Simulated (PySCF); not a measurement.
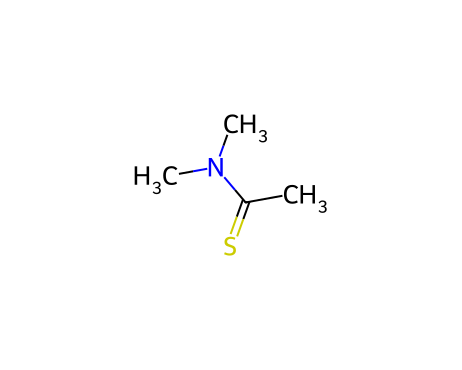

Simulated data, not a measurement (program: PySCF).

Skeletal drawing of a molecule.

### Write the SMILES.

CC(=S)N(C)C

### What is the molecular formula?

C4H9NS.

### An optimisation with PBE0-D3(BJ)/def2-SVP gave a structure of which point group?

C1.

Cost: the PBE0-D3(BJ)/def2-SVP geometry optimisation behind this (15 atoms in its input) took 35 s (wall time) on one thread (processor not recorded).
